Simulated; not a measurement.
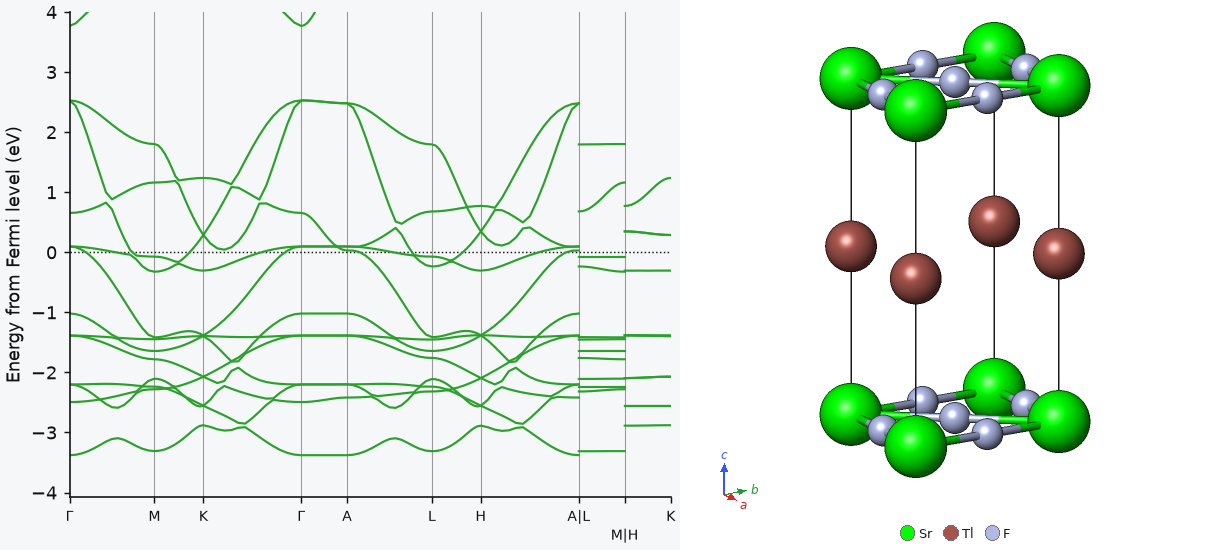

Band structure, beside the structure. Energies are counted from the Fermi level.

The input:

```
crystal:
  lattice:
    - [4.9157486985, 0.0, 0.0]
    - [-2.4578743492, 4.2571632516, 0.0]
    - [0.0, 0.0, 7.8621993702]
  atoms:
    - { symbol: Sr, position: [0.0, 0.0, 0.0] }
    - { symbol: Tl, position: [0.0, 0.0, 0.5] }
    - { symbol: F, position: [0.5, 0.0, 0.0] }
    - { symbol: F, position: [0.0, 0.5, 0.0] }
    - { symbol: F, position: [0.5, 0.5, 0.0] }
basis:
  ecutwfc: 420
kpoints:
  mp_grid: { grid: [12, 12, 6] }
  band_path:
    path:
      - [[0.0, 0.0, 0.0], [0.5, 0.0, 0.0], [0.33333333, 0.33333333, 0.0], [0.0, 0.0, 0.0], [0.0, 0.0, 0.5], [0.5, 0.0, 0.5], [0.33333333, 0.33333333, 0.5], [0.0, 0.0, 0.5]]
      - [[0.5, 0.0, 0.5], [0.5, 0.0, 0.0]]
      - [[0.33333333, 0.33333333, 0.5], [0.33333333, 0.33333333, 0.0]]
    npoints: 14
hamiltonian:
  xc: pbe
scf:
  occupations: { method: gaussian, width: 0.1 }
  n_extra_bands: 12
output:
  forces: true
  stress: true
  eigenvalues: true
  populations: true
  dos: { projected: true, de: 0.02, nscf_kmesh: { grid: [15, 15, 8] } }
  bader: true
  write_density: true
  write_potential: true
  elf: true
  volumetric_format: npy
```

Command:
```bash
dft run input.yaml --threads 1 --pin off --max-ram 2560MiB --backend cpu --events-out ev --progress --plain --runs-dir out
```

Question: Is there a gap at the Fermi level?

Answer: A metal: bands cross the Fermi level along this path.

Question: Which levels at L lie nearest to the Fermi level?

Answer: At L the nearest levels lie 0.07 eV below and 0.68 eV above the Fermi level.

Question: By band count a gap could open at this filling. What closes it?

Answer: The last band that the electron count would fill rises to 0.10 eV above the Fermi level at Γ, leaving holes there, and the next band dips to 0.16 eV below it between M and K, holding electrons: an overlap of 0.26 eV.

The structure is an invented one, so it need not be a known or stable phase. Spin-orbit coupling is left out, which matters for Tl.

The PBE single point behind this (5 atoms in its input) took 65 s of wall time on one thread of Intel Xeon 6975P-C (Granite Rapids), with a peak memory of 0.8 GiB. The host was shared with other jobs. The program was a development build.
